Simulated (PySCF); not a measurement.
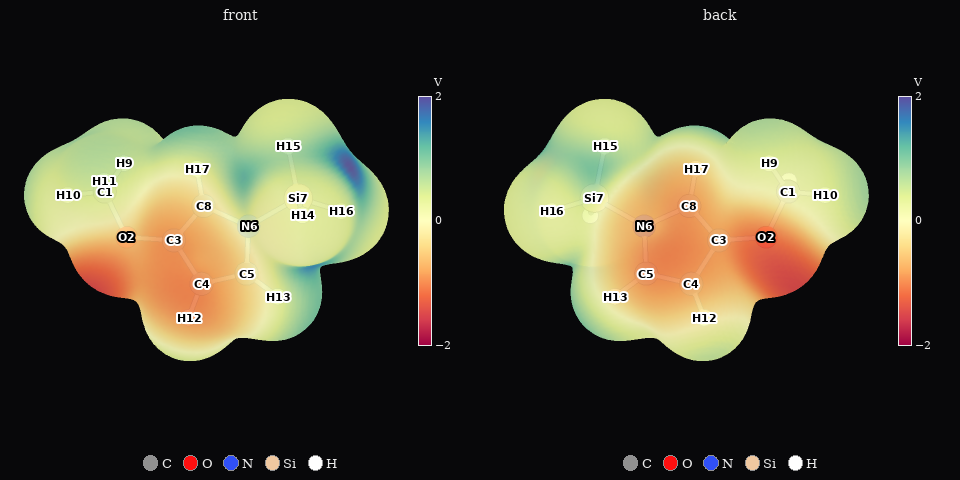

Figure 1: C$_{5}$H$_{9}$NOSi (SMILES COc1ccn([SiH3])c1). The molecular electrostatic potential painted on the density surface at 0.002 e/bohr³, seen from the front and from behind; red is negative and blue positive.

Geometry: GFN2-xTB.

Computed with PBE0/pcSseg-1, SCF density, gas phase, non-relativistic in PySCF.

```json
{"atom": "C", "x (Å)": "-2.9421", "y (Å)": "0.4077", "z (Å)": "0.0579"}
{"atom": "O", "x (Å)": "-2.2404", "y (Å)": "-0.8069", "z (Å)": "-0.0084"}
{"atom": "C", "x (Å)": "-0.8807", "y (Å)": "-0.7002", "z (Å)": "-0.0288"}
{"atom": "C", "x (Å)": "-0.0206", "y (Å)": "-1.8296", "z (Å)": "-0.1006"}
{"atom": "C", "x (Å)": "1.2517", "y (Å)": "-1.3479", "z (Å)": "-0.1060"}
{"atom": "N", "x (Å)": "1.2349", "y (Å)": "0.0176", "z (Å)": "-0.0451"}
{"atom": "Si", "x (Å)": "2.6378", "y (Å)": "1.0517", "z (Å)": "0.0434"}
{"atom": "C", "x (Å)": "-0.0860", "y (Å)": "0.4097", "z (Å)": "0.0062"}
{"atom": "H", "x (Å)": "-2.7242", "y (Å)": "1.0425", "z (Å)": "-0.8084"}
{"atom": "H", "x (Å)": "-3.9999", "y (Å)": "0.1490", "z (Å)": "0.0612"}
{"atom": "H", "x (Å)": "-2.6978", "y (Å)": "0.9597", "z (Å)": "0.9725"}
{"atom": "H", "x (Å)": "-0.3350", "y (Å)": "-2.8523", "z (Å)": "-0.1438"}
{"atom": "H", "x (Å)": "2.1836", "y (Å)": "-1.8762", "z (Å)": "-0.1507"}
{"atom": "H", "x (Å)": "3.2154", "y (Å)": "0.9585", "z (Å)": "1.3869"}
{"atom": "H", "x (Å)": "2.1487", "y (Å)": "2.3986", "z (Å)": "-0.2369"}
{"atom": "H", "x (Å)": "3.5798", "y (Å)": "0.5793", "z (Å)": "-0.9701"}
{"atom": "H", "x (Å)": "-0.3323", "y (Å)": "1.4507", "z (Å)": "0.0606"}
```

**Describe the electrostatic potential map.**

The most negative region (about −1.5 V, or −35 kcal/mol for a unit charge) lies over O2, the most positive (about +1.8 V, or +42 kcal/mol for a unit charge) over Si7. O2 is a likely acceptor of a hydrogen bond.

Time and hardware: the PBE0/pcSseg-1 NMR shielding run behind this (17 atoms in its input) took 51 s on one thread (processor not recorded).
